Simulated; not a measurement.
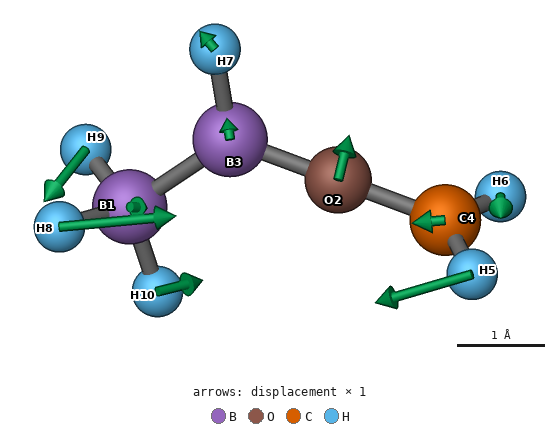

This is a relaxation of CH₆B₂O. The starting structure is drawn; green arrows show the displacements, at their true length. The two geometries are superimposed by the best rigid fit.

A ball-and-stick model, seen from a free direction.



Method: RKS PBE-D4/def2-SVP.

Input
```yaml
crystal:
  periodic: [false, false, false]
  atoms:
    - {symbol: B, position_ang: [0.045522, -1.293480, 0.989834]}
    - {symbol: O, position_ang: [0.057498, 0.719758, -0.545113]}
    - {symbol: B, position_ang: [0.757186, -0.188620, 0.148510]}
    - {symbol: C, position_ang: [-0.634615, 1.617606, -1.238537]}
    - {symbol: H, position_ang: [-0.898317, 1.394040, -2.240574]}
    - {symbol: H, position_ang: [-0.902191, 2.528698, -0.767459]}
    - {symbol: H, position_ang: [1.954386, -0.106362, 0.086184]}
    - {symbol: H, position_ang: [0.378632, -2.332663, 0.627015]}
    - {symbol: H, position_ang: [0.387657, -1.230939, 2.085978]}
    - {symbol: H, position_ang: [-1.102827, -1.241462, 0.956806]}
basis:
  gaussian: {orbitals: def2-SVP}
hamiltonian: {xc: pbe, dispersion: d4}
relax: {f_tol: 0.03, max_steps: 250}
```

Run as
```bash
dft run in.yaml --threads 2 --pin off --events-out ev --progress --plain --max-ram 4352MiB
```

What happened in the run?

The energy falls by 150.3 kJ/mol in 20 accepted moves (23 points after the start). The largest force component goes from 3.3 to 0.018 eV/Å. The line search rejected the trial steps at points 3, 16, 20 of the run, counted from 0. H8 moves most after the best rigid fit: 1.41 Å. Largest moves by element: H 1.41 Å, O 0.57 Å, C 0.40 Å, B 0.33 Å. Near-neighbour distances that change, for instance: B3–H8 2.229 → 1.368 Å, B1–H8 1.150 → 1.407 Å, O2–B3 1.340 → 1.443 Å, B1–B3 1.560 → 1.648 Å. Bond angles that change, for instance: B3–B1–H8 109.7° → 52.5°, B3–O2–C4 179.7° → 131.3°, H9–B1–H10 108.8° → 123.6°. Cost: 33 s on 2 threads of Arm Neoverse V1, with other jobs on the host.
